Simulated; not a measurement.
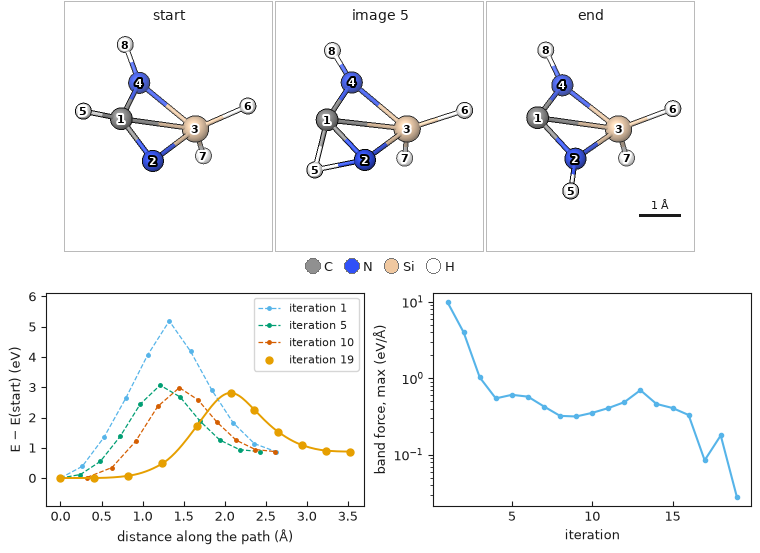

NEB run on CH$_{4}$N$_{2}$Si. Images are numbered from 0 (start) to 10 (end). The plot follows the band through its iterations. The picture is a ball-and-stick view, seen at a tilt.

These are results of an electronic-structure code, RKS PBE-D4/def2-SVP, not measurements. Set-up: 9 movable images; climbing image; force threshold 0.05 eV/Å; iteration limit 60; starting path through a guess of the saddle point.

### How did the profile develop, and is the result final?

The result is final at these settings. The band converged in 19 iterations. The largest component of the band force went from 9.9 to 0.028 eV/Å. The climbing image converged on the top of the path. Its vibrational analysis gives one imaginary mode (1613i cm⁻¹), as a transition state must have. The first iteration put the highest image at 5.19 eV. The energy climbs by 2.81 eV to image 5 and then falls by 1.94 eV, so the end point sits at +0.88 eV.

Wall times: PBE-D4/def2-SVP vibrational analysis, 37 s; PBE-D4/def2-SVP path search (8 atoms), 3.1 min. They ran on one thread of Intel Xeon 6975P-C (Granite Rapids). The times give a sense of scale, and aren't a controlled comparison. The hosts were shared with other jobs. The program was a development build.
